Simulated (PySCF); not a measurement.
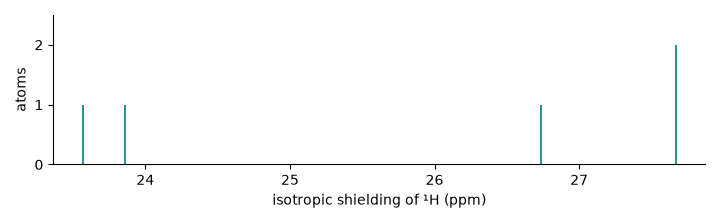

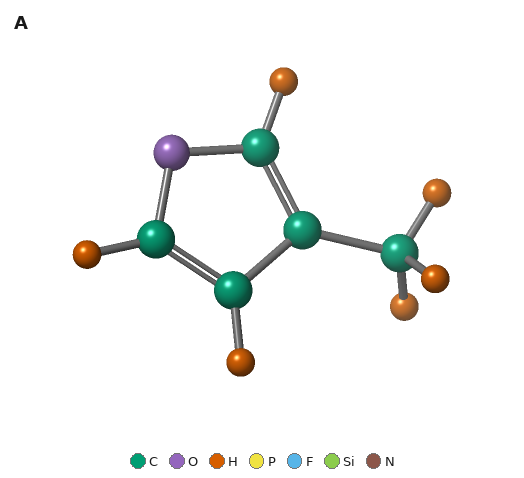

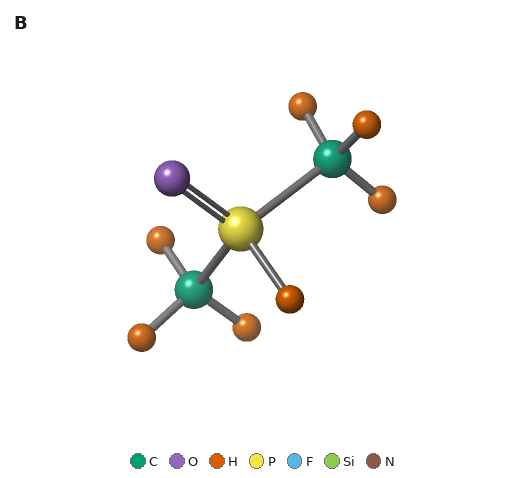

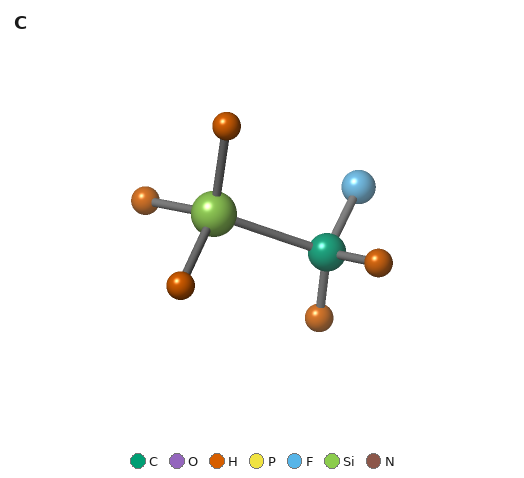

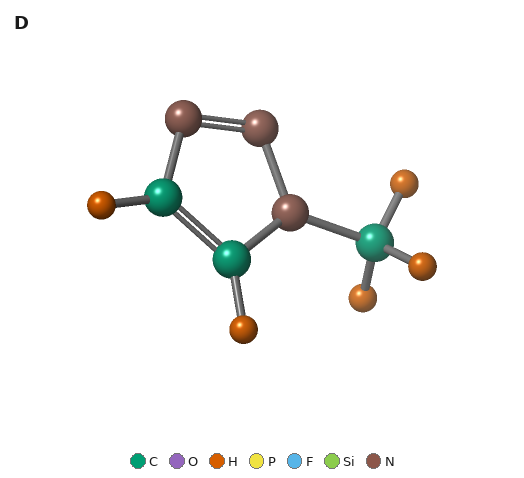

The sticks are computed shieldings of one of the molecules, for one fixed geometry (PBE0-D3(BJ)/def2-SVP) with near-equal lines merged to their mean. Low shielding means a high chemical shift. Method: GIAO ωB97X-D/pcSseg-2 NMR shielding, non-relativistic, gas phase (PySCF 2.14.0).

Match the spectrum to a structure.

Answer. D, `Cn1ccnn1`. Its 5 H atoms give lines at 23.57, 23.86, 26.74, 27.67 (2 atoms) ppm.

Cost: 4 timed runs behind this (wB97X-D/pcSseg-2 NMR shielding; inputs of 8 to 12 atoms) took 11 to 45 s of wall time each, on one thread of various Arm Neoverse processors. The hosts were shared, so the times are rough.
